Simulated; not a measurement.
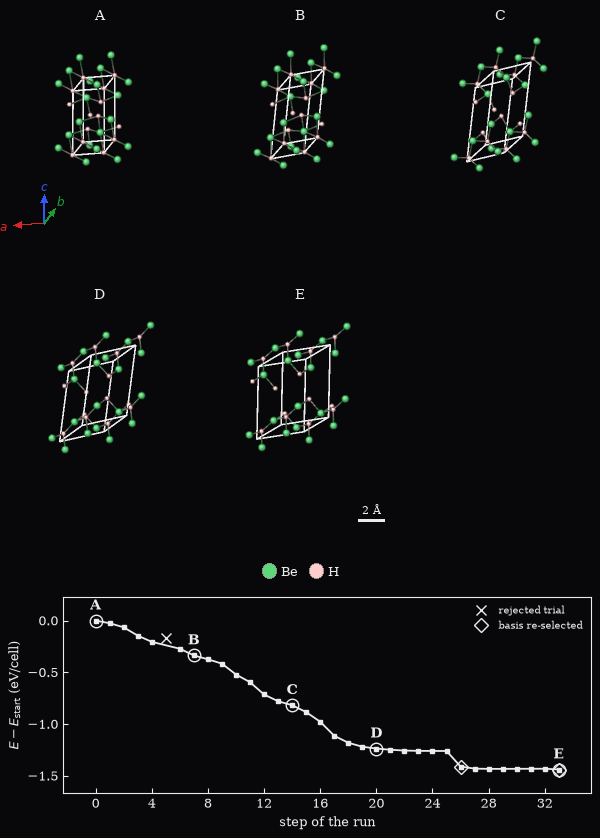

Frames of a relaxation of crystalline Be₂H₃ (built on the A-type sesquioxide_164 type) (coarse preliminary run), marked on the history of the run. Style: ball-and-stick. Shown: the cell of the calculation, from a free direction.

Theory: DFT PBE, scalar-relativistic, plane waves, PAW. Settings: plane-wave cutoff 420 eV; k-point mesh 12 × 12 × 4; occupations gaussian; smearing width 0.1 eV; no spin polarisation; cell and atoms relaxed; force threshold 0.015 eV/Å; at most 120 steps.

**What happens along the run?**

A Be atom moves most relative to the cell: 1.60 Å roughly along [2 −1 0]. Largest moves by element: Be 1.60 Å, H 0.78 Å. The drawn cell changes as follows: a 2.493 → 3.882 Å (+55.7 %), b 2.453 → 3.179 Å (+29.6 %), c 5.674 → 6.410 Å (+13.0 %), α 91.0° → 90.3°, β 90.3° → 91.6°, γ 119.3° → 144.7°; the volume changes by +51.0 %. Near-neighbour distances that change, for instance: Be–H 1.533 → 3.490 Å, Be–H 1.626 → 3.481 Å, Be–H 1.758 → 1.401 Å, Be–H 1.740 → 1.449 Å. Near contacts open: Be–H (1.53 → 3.49 Å). The space group, which depends on the tolerance, stays P1 (No. 1). Over 30 accepted moves (33 points after the start) the energy falls by 1.439 eV per cell of the calculation. The largest force component goes from 0.31 to 0.0067 eV/Å. Pressure: −0.90 GPa at the start and −0.01 GPa at the end. The line search rejected the trial step at point 5 of the run, counted from 0. At 2 points the geometry stayed and the basis and grid were re-selected for the new cell (energy shift of 0.150 eV per cell of the calculation at most each time). Energy changes below include the shifts from bases selected anew. From step 0 to 7: a Be atom moves most (0.23 Å), volume +5.7 %, energy −0.337 eV per cell of the calculation. From step 7 to 14: an H atom moves most (0.57 Å), volume +19.7 %, energy −0.481 eV per cell of the calculation. From step 14 to 20: a Be atom moves most (0.84 Å), volume +7.7 %, energy −0.419 eV per cell of the calculation. From step 20 to 33: an H atom moves most (0.37 Å), volume +10.8 %, energy −0.202 eV per cell of the calculation.

| step | E − E(0), meV/atom | largest force component, eV/Å | pressure, GPa | volume, Å³/atom | note |
| --- | --- | --- | --- | --- | --- |
| 0 | 0.00 | 0.3130 | -0.90 | 6.049 |  |
| 1 | -5.09 | 0.1905 | -0.32 | 6.155 |  |
| 2 | -13.02 | 0.2188 | -0.05 | 6.233 |  |
| 3 | -29.04 | 0.6229 | 1.16 | 6.253 |  |
| 4 | -41.07 | 0.5665 | 2.73 | 6.280 |  |
| 5 | -33.47 | 1.0063 | 2.44 | 6.258 | rejected |
| 6 | -54.42 | 0.1521 | -0.16 | 6.328 |  |
| 7 | -67.31 | 0.2452 | -0.32 | 6.394 |  |
| 8 | -74.84 | 0.6206 | -0.55 | 6.492 |  |
| 9 | -83.20 | 0.2181 | -0.96 | 6.519 |  |
| 10 | -104.24 | 0.2816 | 0.88 | 6.619 |  |
| 11 | -119.04 | 0.5484 | 2.38 | 6.764 |  |
| 12 | -142.87 | 0.2301 | 1.34 | 7.042 |  |
| 14 | -163.57 | 0.2218 | -0.13 | 7.653 |  |
| 15 | -176.87 | 0.2810 | -0.36 | 7.981 |  |
| 16 | -195.51 | 0.2495 | -0.67 | 8.198 |  |
| 17 | -222.58 | 0.2620 | -0.18 | 8.296 |  |
| 18 | -236.17 | 0.3187 | -0.21 | 8.394 |  |
| 20 | -247.42 | 0.0236 | 0.18 | 8.242 |  |
| 21 | -249.67 | 0.0201 | -0.13 | 8.362 |  |
| 22 | -251.26 | 0.0104 | -0.03 | 8.312 |  |
| 23 | -251.84 | 0.0406 | 0.15 | 8.243 |  |
| 25 | -252.09 | 0.0068 | 0.02 | 8.173 |  |
| 26 | -282.07 | 0.0272 | 1.42 | 8.173 | same geometry, new basis |
| 27 | -286.16 | 0.0238 | 0.58 | 8.530 |  |
| 28 | -286.63 | 0.0139 | 0.11 | 8.733 |  |
| 29 | -286.66 | 0.0086 | 0.07 | 8.852 |  |
| 31 | -286.43 | 0.0060 | -0.01 | 9.103 |  |
| 32 | -286.37 | 0.0065 | -0.01 | 9.136 |  |
| 33 | -287.85 | 0.0067 | -0.01 | 9.136 | same geometry, new basis |

The PBE cell relaxation behind this (5 atoms in its input) took 2.7 min (wall time) on one thread of Intel Xeon 6975P-C (Granite Rapids), with a peak memory of 0.53 GiB. The command was `dft run input.yaml --threads 1 --pin off --max-ram 2560MiB --backend cpu --events-out ev --progress --plain --runs-dir out`. The host was shared, and the program was a development build.
